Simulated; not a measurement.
# Decaying states in the gap of BTe2AsO2

Aim: relax a made-up compound, BTe2AsO2, and see how good a tunnel barrier it would be. It is built by putting Te for part of the O in the BAsO4 structure of space group I-4, with the volume rescaled by atomic radii. The parent structure comes from the Materials Project.

Main program and level: unnamed code; PBE DFT, plane waves, PAW files, in the first sound run; inputs show where later runs differ.

The structure was built from a prototype and need not be the compound's stable phase.

### Step 1. Starting point

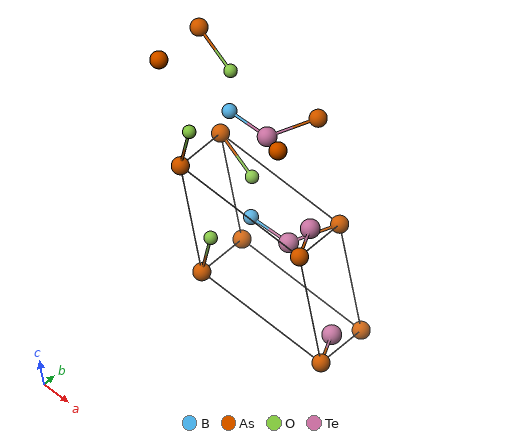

The starting structure, seen slightly off an axis (boron blue, arsenic orange, oxygen green, tellurium pink). 1×1×2 cells are drawn. Bonds to atoms that aren't drawn are left out. Some periodic images of atoms are drawn too.

### Step 2. Cell and atoms at rest

The substituted atoms don't fit the parent's cell, so cell and atoms relax together. A small smearing keeps the run stable in case the gap closes on the way.

Input file input.yaml:

```yaml
crystal:
  lattice:
    - [-2.6519849904, 2.6519849904, 4.0216981044]
    - [2.6519849904, -2.6519849904, 4.0216981044]
    - [2.6519849904, 2.6519849904, -4.0216981044]
  atoms:
    - { symbol: B, position: [0.25, 0.75, 0.5] }
    - { symbol: As, position: [0.0, 0.0, 0.0] }
    - { symbol: O, position: [0.14392095, 0.02663989, 0.43559105] }
    - { symbol: O, position: [0.2916701, 0.85607905, 0.88271894] }
    - { symbol: Te, position: [0.59104884, 0.7083299, 0.56440895] }
    - { symbol: Te, position: [0.97336011, 0.40895116, 0.11728106] }
kpoints:
  mp_grid: { grid: [6, 6, 6] }
scf:
  occupations: { method: gaussian, width: 0.03 }
hamiltonian:
  xc: pbe
output:
  forces: true
  stress: true
relax:
  f_tol: 0.02
  max_steps: 60
  cell: {}
```

Run with:

```sh
dft run input.yaml --threads 2 --pin off --max-ram 4096MiB --backend cpu --events-out ev --progress --plain --runs-dir out
```

Numbers of over 12 decimals in the logs are rounded to 6 here.

The program printed:

```text
Engine: dft, x86_64-unknown-linux-gnu
Pseudopotentials: kind: paw
Pseudopotential: B, paw, valence charge 3, recommended cutoff 420 eV (normal), B.paw
Pseudopotential: As, paw, valence charge 15, recommended cutoff 420 eV (normal), As.paw
Pseudopotential: O, paw, valence charge 6, recommended cutoff 420 eV (normal), O.paw
Pseudopotential: Te, paw, valence charge 16, recommended cutoff 420 eV (normal), Te.paw
Functional definition: PBE
  parameter kappa = 0.804
  parameter beta = 0.066725
  exchange = pbe_x(kappa = kappa, mu = beta*pi^2/3)
  correlation = pbe_c(beta = beta)
Crystal: 6 atoms, lattice volume = 113.139 Å³
Basis set: ecut = 420 eV, 2221 PW (Γ), exchange–correlation on 80×80×80 points (8 copies of the dense FFT grid, shifted against one another)
Bands: 38, of which v1, the nominal top of the filled ones, is band 31 counted from 1 (30 counted from 0)
Symmetry: 1 space group operations
Space group: P1 (ITA 1), of the structure as read, at distance tolerance 4.8e-5 Å
k-points: 112 of 216 (time reversal used)
Non-local potential: B, projectors of the file, l = 0: 2, l = 1: 2, l = 2: 1
Non-local potential: As, projectors of the file, l = 0: 2, l = 1: 2, l = 2: 3, l = 3: 1
Non-local potential: O, projectors of the file, l = 0: 2, l = 1: 2, l = 2: 1
Non-local potential: Te, projectors of the file, l = 0: 2, l = 1: 2, l = 2: 2, l = 3: 2
PAW form: soft (Blöchl's): semilocal exchange-correlation on the pseudo side does not see the compensation charge
PAW one-centre angular grid: B, 110 points (default); XC on 64 Gauss nodes
PAW one-centre angular grid: As, 590 points (default); XC on 64 Gauss nodes
PAW one-centre angular grid: O, 110 points (default); XC on 64 Gauss nodes
PAW one-centre angular grid: Te, 590 points (default); XC on 64 Gauss nodes
Initial density: superposition of atomic densities (neutral atoms: chi_scale 0, normalization atom), corrected by the library's trained network
Initial wavefunctions: pseudopotential atomic-orbital guess
Functional: x = pbe(κ = 0.804, μ = 0.219515), c = pbe(β = 0.066725)
SCF iter   1: F=—  HF=-20090.532307 eV  |F-HF|=—  |Δ(HF+E_count)|=         —  Δρ=8.74e-3  dr2=4.36e-2  ethr=1.77e-3  ⟨swp⟩=7.1  Hψ=19398  notcnv=0  defer=32
preconditioner: auto → Resta (q_TF=auto, 2.468 Å⁻¹)  ε∞=3.8  [insulator: Δε(μ)=0.972 eV  Ē_g=11.892 eV  σ=0.030 eV  W_gap=1.00  n_scr=26 (ndim 8)  ℏωp=19.7 eV  f_vac=0.154  D(μ)=0.00/eV (n_scr^D=0)  ε∞_Penn≈3.8]
SCF iter   2: F=—  HF=-20090.530949 eV  |F-HF|=—  |Δ(HF+E_count)|=   1.36e-3  Δρ=4.11e-3  dr2=9.14e-3  ethr=7.03e-5  ⟨swp⟩=2.2  Hψ=7412  notcnv=0  defer=243
SCF iter   3: F=—  HF=-20090.532404 eV  |F-HF|=—  |Δ(HF+E_count)|=   1.46e-3  Δρ=2.29e-3  dr2=5.54e-3  ethr=1.47e-5  ⟨swp⟩=2.0  Hψ=6342  notcnv=0  defer=243
SCF iter   4: F=—  HF=-20090.531797 eV  |F-HF|=—  |Δ(HF+E_count)|=   6.07e-4  Δρ=5.54e-4  dr2=2.97e-4  ethr=8.94e-6  ⟨swp⟩=2.0  Hψ=5696  notcnv=0  defer=243
SCF iter   5: F=—  HF=-20090.531825 eV  |F-HF|=—  |Δ(HF+E_count)|=   2.77e-5  Δρ=1.93e-4  dr2=3.83e-5  ethr=4.79e-7  ⟨swp⟩=2.0  Hψ=5292  notcnv=0  defer=243
SCF iter   6: F=—  HF=-20090.531852 eV  |F-HF|=—  |Δ(HF+E_count)|=   2.72e-5  Δρ=1.06e-4  dr2=1.24e-5  ethr=6.18e-8  ⟨swp⟩=2.0  Hψ=5723  notcnv=0  defer=243
SCF iter   7: F=—  HF=-20090.531856 eV  |F-HF|=—  |Δ(HF+E_count)|=   3.53e-6  Δρ=5.17e-5  dr2=3.03e-6  ethr=2.00e-8  ⟨swp⟩=2.0  Hψ=5739  notcnv=0  defer=243
SCF iter   8: F=—  HF=-20090.531857 eV  |F-HF|=—  |Δ(HF+E_count)|=   1.14e-6  Δρ=1.28e-5  dr2=2.73e-7  ethr=4.89e-9  ⟨swp⟩=2.4  Hψ=6025  notcnv=0  defer=243
SCF iter   9: F=-20090.531857 eV  HF=-20090.531857 eV  |F-HF|=5.09e-8  |Δ(HF+E_count)|=   3.71e-7  Δρ=4.57e-6  dr2=3.47e-8  ethr=1.61e-10  ⟨swp⟩=5.0  Hψ=14639  notcnv=0
SCF 1 converged in 9 iterations: F = -20090.531857 eV  dr2 = 3.47e-8
  greatest PAW one-centre occupation: 1.000 electrons in one spin orbital (limit 2), on the As atom at site 1 (counted from 0), in its partial waves of l = 2
relax step   1: F+E_penalty+E_count = -20090.53185739 eV  Δ(F+E_penalty+E_count) = +0.000e0 eV  max|allowed force component| = 1.994e1 eV/Å  Δτ_max = 0.0000 Å  P = +53.310 GPa  Ω = 113.139 Å³  (9 SCF iters, dr2 threshold 1.00e-7 eV, accepted)
Crystal: 6 atoms, lattice volume = 119.611 Å³
Basis set: ecut = 420 eV, 2341 PW (Γ), exchange–correlation on 80×80×80 points (8 copies of the dense FFT grid, shifted against one another)
Initial density: handed on by an earlier stage of this run
Initial wavefunctions: those handed on with the density
iter 1 solved again at ethr=1.24e-3 eV; its pass at ethr=3.10e-3 eV (dr2=7.69e-1 eV) is discarded
SCF iter   1: F=—  HF=-20100.614582 eV  |F-HF|=—  |Δ(HF+E_count)|=         —  Δρ=2.34e-2  dr2=7.71e-1  ethr=1.24e-3  ⟨swp⟩=1.5  Hψ=23396  notcnv=0
preconditioner: auto → Resta (q_TF=auto, 2.445 Å⁻¹)  ε∞=3.8  [insulator: Δε(μ)=0.621 eV  Ē_g=11.513 eV  σ=0.030 eV  W_gap=1.00  n_scr=26 (ndim 8)  ℏωp=19.2 eV  f_vac=0.152  D(μ)=0.00/eV (n_scr^D=0)  ε∞_Penn≈3.8]
SCF iter   2: F=—  HF=-20100.438658 eV  |F-HF|=—  |Δ(HF+E_count)|=   1.76e-1  Δρ=1.10e-2  dr2=1.37e-1  ethr=1.24e-3  ⟨swp⟩=3.0  Hψ=6858  notcnv=0
SCF iter   3: F=—  HF=-20100.421597 eV  |F-HF|=—  |Δ(HF+E_count)|=   1.71e-2  Δρ=7.02e-3  dr2=4.96e-2  ethr=2.21e-4  ⟨swp⟩=3.5  Hψ=8766  notcnv=0  defer=7
SCF iter   4: F=—  HF=-20100.413329 eV  |F-HF|=—  |Δ(HF+E_count)|=   8.27e-3  Δρ=1.64e-3  dr2=3.12e-3  ethr=8.00e-5  ⟨swp⟩=2.4  Hψ=6750  notcnv=0  defer=258
SCF iter   5: F=—  HF=-20100.413829 eV  |F-HF|=—  |Δ(HF+E_count)|=   5.00e-4  Δρ=6.12e-4  dr2=4.55e-4  ethr=5.04e-6  ⟨swp⟩=2.0  Hψ=5431  notcnv=0  defer=258
SCF iter   6: F=—  HF=-20100.413971 eV  |F-HF|=—  |Δ(HF+E_count)|=   1.42e-4  Δρ=4.32e-4  dr2=2.18e-4  ethr=7.35e-7  ⟨swp⟩=2.1  Hψ=5791  notcnv=0  defer=258
SCF iter   7: F=—  HF=-20100.413982 eV  |F-HF|=—  |Δ(HF+E_count)|=   1.19e-5  Δρ=9.70e-5  dr2=1.28e-5  ethr=3.51e-7  ⟨swp⟩=2.0  Hψ=5644  notcnv=0  defer=258
SCF iter   8: F=—  HF=-20100.413993 eV  |F-HF|=—  |Δ(HF+E_count)|=   1.01e-5  Δρ=3.34e-5  dr2=1.65e-6  ethr=2.07e-8  ⟨swp⟩=2.0  Hψ=7452  notcnv=0  defer=258
SCF iter   9: F=-20100.413996 eV  HF=-20100.413995 eV  |F-HF|=2.54e-7  |Δ(HF+E_count)|=   2.67e-6  Δρ=9.15e-6  dr2=1.84e-7  ethr=9.68e-10  ⟨swp⟩=5.0  Hψ=16148  notcnv=0
SCF 2 converged in 9 iterations: F = -20100.413996 eV  dr2 = 1.84e-7
relax step   2: F+E_penalty+E_count = -20100.41399557 eV  Δ(F+E_penalty+E_count) = -9.882e0 eV  max|allowed force component| = 1.056e1 eV/Å  Δτ_max = 0.1951 Å  P = +18.774 GPa  Ω = 119.611 Å³  energy of the carried Pulay correction = -1.080e-2 eV  (9 SCF iters, dr2 threshold 6.00e-7 eV, accepted)
[...]
relax step  36: F+E_penalty+E_count = -20106.57795167 eV  Δ(F+E_penalty+E_count) = -1.241e-2 eV  max|allowed force component| = 4.518e-3 eV/Å  Δτ_max = 0.0000 Å  P = +0.056 GPa  Ω = 137.218 Å³  stress off target by 2.48e-1 GPa  SCF on the basis re-selected at this cell (its energy is not comparable with the rows above)  (8 SCF iters)
relax step  37: F+E_penalty+E_count = -20106.57751356 eV  Δ(F+E_penalty+E_count) = +4.381e-4 eV  max|allowed force component| = 2.963e-2 eV/Å  Δτ_max = 0.0206 Å  P = +0.048 GPa  Ω = 138.542 Å³  energy of the carried Pulay correction = -1.887e-3 eV  (7 SCF iters, dr2 threshold 1.53e-7 eV, accepted)
relax step  38: F+E_penalty+E_count = -20106.57787858 eV  Δ(F+E_penalty+E_count) = -3.650e-4 eV  max|allowed force component| = 1.855e-2 eV/Å  Δτ_max = 0.0194 Å  P = +0.021 GPa  Ω = 139.115 Å³  energy of the carried Pulay correction = -2.674e-3 eV  (7 SCF iters, dr2 threshold 8.31e-8 eV, accepted)
relax step  39: F+E_penalty+E_count = -20106.57803517 eV  Δ(F+E_penalty+E_count) = -1.566e-4 eV  max|allowed force component| = 2.003e-2 eV/Å  Δτ_max = 0.0128 Å  P = +0.007 GPa  Ω = 139.229 Å³  energy of the carried Pulay correction = -2.819e-3 eV  (7 SCF iters, dr2 threshold 1.39e-8 eV, accepted)
relax step  40: F+E_penalty+E_count = -20106.57860608 eV  Δ(F+E_penalty+E_count) = -5.709e-4 eV  max|allowed force component| = 1.633e-2 eV/Å  Δτ_max = 0.0116 Å  P = +0.006 GPa  Ω = 138.938 Å³  energy of the carried Pulay correction = -2.438e-3 eV  (7 SCF iters, dr2 threshold 2.51e-8 eV, accepted)
relax step  41: F+E_penalty+E_count = -20106.57866679 eV  Δ(F+E_penalty+E_count) = -6.070e-5 eV  max|allowed force component| = 1.261e-2 eV/Å  Δτ_max = 0.0107 Å  P = -0.003 GPa  Ω = 138.941 Å³  energy of the carried Pulay correction = -2.447e-3 eV  (7 SCF iters, dr2 threshold 8.66e-9 eV, accepted)
relax step  42: F+E_penalty+E_count = -20106.58218978 eV  Δ(F+E_penalty+E_count) = -3.523e-3 eV  max|allowed force component| = 1.288e-2 eV/Å  Δτ_max = 0.0000 Å  P = +0.013 GPa  Ω = 138.941 Å³  stress off target by 9.44e-2 GPa  SCF on the basis re-selected at this cell (its energy is not comparable with the rows above)  (7 SCF iters)
relax step  43: F+E_penalty+E_count = -20106.58174787 eV  Δ(F+E_penalty+E_count) = +4.419e-4 eV  max|allowed force component| = 4.590e-2 eV/Å  Δτ_max = 0.0168 Å  P = +0.013 GPa  Ω = 139.506 Å³  energy of the carried Pulay correction = -7.770e-4 eV  (8 SCF iters, dr2 threshold 2.23e-8 eV, accepted)
relax step  44: F+E_penalty+E_count = -20106.58193049 eV  Δ(F+E_penalty+E_count) = -1.826e-4 eV  max|allowed force component| = 2.727e-2 eV/Å  Δτ_max = 0.0123 Å  P = +0.029 GPa  Ω = 139.537 Å³  energy of the carried Pulay correction = -8.224e-4 eV  (6 SCF iters, dr2 threshold 1.32e-7 eV, accepted)
relax step  45: F+E_penalty+E_count = -20106.58201282 eV  Δ(F+E_penalty+E_count) = -8.234e-5 eV  max|allowed force component| = 9.342e-3 eV/Å  Δτ_max = 0.0030 Å  P = -0.006 GPa  Ω = 139.503 Å³  energy of the carried Pulay correction = -7.860e-4 eV  (5 SCF iters, dr2 threshold 4.65e-8 eV, accepted)
Basis set: ecut = 420 eV, 2739 PW (Γ), exchange–correlation on 90×108×64 points (8 copies of the dense FFT grid, shifted against one another)
iter 1 solved again at ethr=3.12e-7 eV; its pass at ethr=3.10e-3 eV (dr2=1.93e-4 eV) is discarded
SCF iter   1: F=—  HF=-20106.582307 eV  |F-HF|=—  |Δ(HF+E_count)|=         —  Δρ=1.25e-4  dr2=1.01e-6  ethr=3.12e-7  ⟨swp⟩=3.0  Hψ=29831  notcnv=0
preconditioner: auto → Resta (q_TF=auto, 2.383 Å⁻¹)  ε∞=4.2  [insulator: Δε(μ)=1.015 eV  Ē_g=9.244 eV  σ=0.030 eV  W_gap=1.00  n_scr=28 (ndim 8)  ℏωp=16.6 eV  f_vac=0.136  D(μ)=0.00/eV (n_scr^D=0)  ε∞_Penn≈4.2]
SCF iter   2: F=—  HF=-20106.582810 eV  |F-HF|=—  |Δ(HF+E_count)|=   5.03e-4  Δρ=6.30e-5  dr2=2.66e-7  ethr=1.63e-9  ⟨swp⟩=2.5  Hψ=6261  notcnv=0
SCF iter   3: F=—  HF=-20106.582988 eV  |F-HF|=—  |Δ(HF+E_count)|=   1.79e-4  Δρ=1.47e-5  dr2=6.93e-8  ethr=4.29e-10  ⟨swp⟩=2.0  Hψ=6048  notcnv=0
SCF iter   4: F=—  HF=-20106.582995 eV  |F-HF|=—  |Δ(HF+E_count)|=   7.08e-6  Δρ=9.92e-7  dr2=1.29e-9  ethr=1.12e-10  ⟨swp⟩=2.0  Hψ=6023  notcnv=0
SCF iter   5: F=—  HF=-20106.582995 eV  |F-HF|=—  |Δ(HF+E_count)|=   1.14e-9  Δρ=5.16e-7  dr2=4.68e-10  ethr=2.08e-12  ⟨swp⟩=2.0  Hψ=6048  notcnv=0
SCF iter   6: F=—  HF=-20106.582995 eV  |F-HF|=—  |Δ(HF+E_count)|=   1.63e-9  Δρ=3.02e-7  dr2=1.40e-10  ethr=1.00e-12  ⟨swp⟩=2.0  Hψ=6044  notcnv=0
SCF iter   7: F=-20106.582995 eV  HF=-20106.582995 eV  |F-HF|=2.91e-11  |Δ(HF+E_count)|=  1.02e-10  Δρ=9.99e-8  dr2=1.41e-11  ethr=1.00e-12  ⟨swp⟩=5.0  Hψ=13936  notcnv=0
SCF 46 converged in 7 iterations: F = -20106.582995 eV  dr2 = 1.41e-11
relax step  46: F+E_penalty+E_count = -20106.58299518 eV  Δ(F+E_penalty+E_count) = -9.824e-4 eV  max|allowed force component| = 9.541e-3 eV/Å  Δτ_max = 0.0000 Å  P = -0.002 GPa  Ω = 139.503 Å³  stress off target by 3.54e-2 GPa  SCF on the basis re-selected at this cell (its energy is not comparable with the rows above)  (7 SCF iters)
basis re-selected at this cell: Δ(F+E_penalty+E_count) = -9.824e-4 eV, ΔP = +0.004 GPa vs the last step (what re-selecting the basis moved, of the pressure what is left beyond the Pulay correction that the steps carried, after the strain that the cell walked since its last selection, with what the two solves' SCF thresholds leave and, on support functions, any second-order correction that the steps lacked; it is no measure of the basis error at this ecutwfc). The dense FFT grid was sized anew with the basis: this SCF ran on 45×54×32 points, the steps before it on 45×50×32, so part of this shift can come from that change (see relax.cell in the input reference). [rest of the remark cut]
SCF converged after 7 iterations
Free energy (F): -20106.582995 eV
Harris-Foulkes:  -20106.582995 eV  (|F-HF|=2.91e-11)
Internal energy: -20106.582995 eV  (E = F + TS)
E sigma→0 (E₀):  -20106.582995 eV
Fermi energy:    6.639725 eV
--- Per-component energies (eV) ---
  E_band       = -966.612586
  E_kinetic    = 858.668803
  E_local      = -6325.352653  (includes V_loc(G=0)·N_el)
  E_nonlocal   = -1181.838689
  E_hartree    = 3397.070309
  E_xc         = -503.908920
  E_vxc        = -508.953091  (∫ρ·V_xc dr)
  E_paw        = -11555.487656  (= ΣΔE_a)
  E_vpaw       = -603.282298  (= ΣTr[D̂ρ^β])
  E_aug_tail   = 0.004580  (compensation charges beyond the density's cutoff)
  E_ewald      = -4795.738769
  E_smearing   = -0.000000  (= −TS)
  E_closure    = -0.000000  (closes the sum)
  Σ components = -20106.582995   (vs F -20106.582995, Δ=0.00e0)
--- Forces (eV/Å), atoms counted from 1 ---
  atom   1  B     -0.00821855     0.00837112    -0.00800058
  atom   2  As    -0.00954108     0.00077869     0.00016436
  atom   3  O      0.00806096    -0.00032647     0.00497306
  atom   4  O      0.00641992    -0.00545608    -0.00495401
  atom   5  Te     0.00012912    -0.00042347     0.00405868
  atom   6  Te     0.00315051    -0.00294379     0.00375786
  max |Σ_I F_I| component: 8.80e-7 eV/Å
--- Stress (GPa, compression-positive) ---
       -0.016616       0.017843       0.023314
        0.017839       0.000296       0.004648
        0.023319       0.004651       0.009681
  P = ⅓ Tr σ = -0.0022 GPa (-0.022 kbar)
--- Relaxed structure (41 steps of the walk, 39 accepted, 5 SCFs on fresh bases) ---
  F+E_penalty+E_count = -20106.58299518 eV   max|allowed force component| = 9.541e-3 eV/Å   (the final SCF, on the basis selected at the relaxed cell)
  cell:  # Å, volume = 139.5029 Å³
    - [-2.419404, 3.404010, 4.662598]
    - [4.447575, -2.624861, 5.486228]
    - [1.479430, 1.684887, -4.148812]
  atoms:
    - { symbol: B, position: [0.230776, 0.801716, 0.566380] }
    - { symbol: As, position: [0.085674, 0.013770, 0.133406] }
    - { symbol: O, position: [0.220863, -0.014842, 0.553932] }
    - { symbol: O, position: [0.269802, 0.843279, 0.925868] }
    - { symbol: Te, position: [0.580939, 0.654518, 0.470206] }
    - { symbol: Te, position: [0.861947, 0.451559, -0.149791] }
```

Elapsed: 5.5 min, on 2 threads of AMD EPYC 9R45, shared host; peak memory 0.8 GiB; 11 min of CPU time.

The steps of the relaxation (22 of 46):

| step | energy less that of the first step (eV) | largest force component (eV/Å) | pressure (GPa) | volume (Å³) |
| --- | --- | --- | --- | --- |
| 1 | 0.0000 | 19.9424 | 53.31 | 113.14 |
| 3 | -13.1150 | 5.0035 | 7.00 | 120.04 |
| 5 | -14.8364 | 0.8734 | 2.02 | 128.60 |
| 7 | -15.1604 | 1.1255 | 0.87 | 127.31 |
| 10 | -15.5067 | 0.5867 | -1.05 | 125.63 |
| 12 | -15.5463 | 0.1235 | 0.12 | 123.61 |
| 14 | -15.5612 | 0.0722 | -0.18 | 122.15 |
| 16 | -15.5642 | 0.0532 | -0.03 | 121.62 |
| 18 | -15.5655 | 0.0403 | 0.00 | 121.20 |
| 20* | -15.8070 | 0.0558 | 2.15 | 121.18 |
| 22 | -15.9254 | 0.3278 | 0.42 | 132.17 |
| 25 | -15.9635 | 0.0378 | 0.05 | 132.73 |
| 27* | -16.0181 | 0.0082 | 0.29 | 132.91 |
| 29 | -16.0327 | 0.0514 | 0.13 | 136.44 |
| 31 | -16.0337 | 0.0337 | 0.09 | 136.79 |
| 33 | -16.0332 | 0.0192 | -0.01 | 137.40 |
| 35 | -16.0337 | 0.0059 | -0.01 | 137.22 |
| 37 | -16.0457 | 0.0296 | 0.05 | 138.54 |
| 40 | -16.0467 | 0.0163 | 0.01 | 138.94 |
| 42* | -16.0503 | 0.0129 | 0.01 | 138.94 |
| 44 | -16.0501 | 0.0273 | 0.03 | 139.54 |
| 46* | -16.0511 | 0.0095 | 0.00 | 139.50 |

Relaxation steps marked * repeat the geometry before them on a plane-wave basis chosen anew for their cell, so energy and pressure can jump there. Other such steps can lie between the rows shown. Relaxation steps 15, 30 were tried and not accepted.

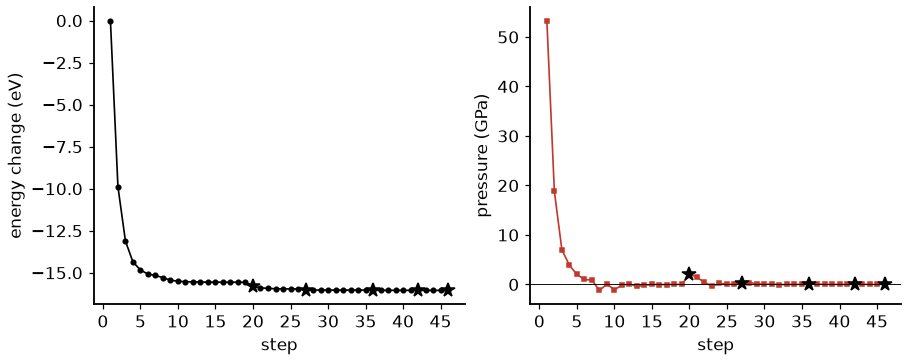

Energy and pressure along the relaxation. Stars mark steps on a basis chosen anew.

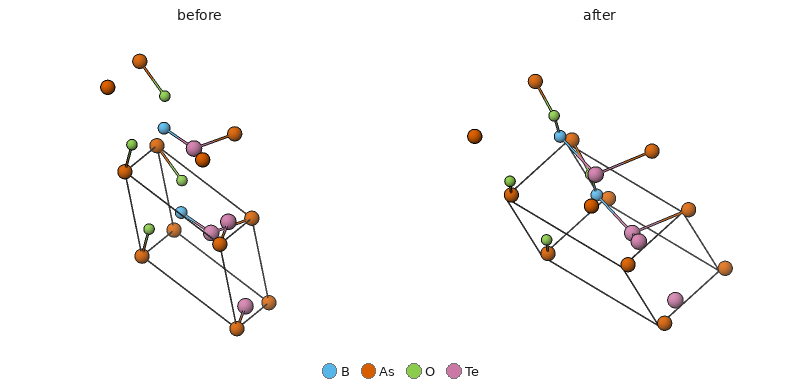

Before and after, at one scale. Bonds to atoms that aren't drawn are left out.

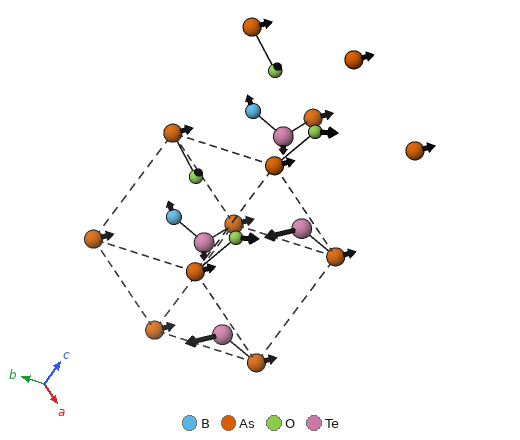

Displacements in the relaxation, scaled, measured against the changing cell; the longest in the cell stands for 1.25 Å. Bonds to atoms that aren't drawn are left out. 1×1×2 cells are drawn. Some periodic images of atoms are drawn too.

| cell as run | before | after | change |
| --- | --- | --- | --- |
| a (Å) | 5.499 | 6.259 | +13.8 % |
| b (Å) | 5.499 | 7.535 | +37.0 % |
| c (Å) | 5.499 | 4.716 | -14.2 % |
| α (°) | 122.33 | 125.44 | +2.5 % |
| β (°) | 122.33 | 125.61 | +2.7 % |
| γ (°) | 86.00 | 82.83 | -3.7 % |
| volume (Å³/atom) | 18.86 | 23.25 | +23.3 % |

The atoms that moved most (Å, as changes of fractional coordinates times the final cell):

| atom | dx | dy | dz | length |
| --- | --- | --- | --- | --- |
| Te6 | 0.064 | -0.941 | 0.822 | 1.251 |
| O3 | -0.196 | 0.570 | -0.360 | 0.702 |
| As2 | 0.051 | 0.480 | -0.078 | 0.489 |
| B1 | 0.375 | -0.089 | -0.081 | 0.394 |
| Te5 | -0.354 | -0.052 | 0.048 | 0.361 |
| O4 | 0.060 | 0.032 | -0.351 | 0.358 |

The relaxed structure:

```xyz
6
Lattice="-2.4194 3.4040 4.6626 4.4476 -2.6249 5.4862 1.4794 1.6849 -4.1488" Properties=species:S:1:pos:R:3 pbc="T T T"
B     3.8453   -0.3645    3.1246
As    0.0513    0.4803   -0.0785
O     0.2191    1.7241   -1.3498
O     4.4675    0.2649    2.0431
Te    2.2011    1.0518    4.3487
Te   -0.2987    1.4964    7.1177
```

Numbers from this step:

```yaml
free_energy: -20106.5830 eV
fermi_energy: 6.640 eV
pressure: -0.002213 GPa
```

The largest force component on a free atom ends at 0.0095 eV/Å.

[end of part 1 of 4]

[Logs are printed without paths, hosts, clocks, repeated set-up lines and the standing remarks that a program may print on its own settings, such as how far it seeks lower states.]

[Hosts, paths, dates, database ids (printed as entryN), source tags and the programs' standing remarks are cut or masked in the printed files.]
